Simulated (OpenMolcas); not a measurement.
**How basis sets differ on BCl (SMILES [B]Cl)**

BCl has 2 atoms, charge 0, and is taken as a singlet. As SMILES, `[B]Cl`. The coordinates come from a PBE0-D4/def2-TZVP relaxation.

```tsv
atom	x (Å)	y (Å)	z (Å)
B	0.0000	0.0000	-0.0697
Cl	0.0000	0.0000	1.6482
```

Each level gives the dipole moment (D). The values are calculated.

| level | kind | program | value (D) | CPU time |
| --- | --- | --- | --- | --- |
| KT2/cc-pVDZ | GGA | OpenMolcas | 1.49 | 2.7 s |
| KT2/cc-pCVDZ | GGA | OpenMolcas | 1.47 | 3 s |
| KT2/cc-pVTZ | GGA | OpenMolcas | 1.49 | 4.4 s |
| KT2/cc-pCVTZ | GGA | OpenMolcas | 1.50 | 8.8 s |

The values span 1.47 to 1.50 D. Times are those of the runs behind each value, whatever else they computed, on shared processors: orders of magnitude only.

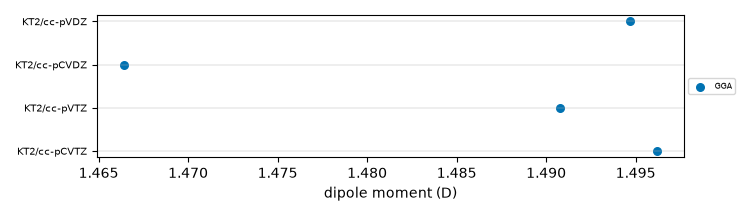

The values of the table, level by level.

Hardware for the timed runs behind this: one thread of Arm Neoverse V1. The hosts were shared with other jobs.
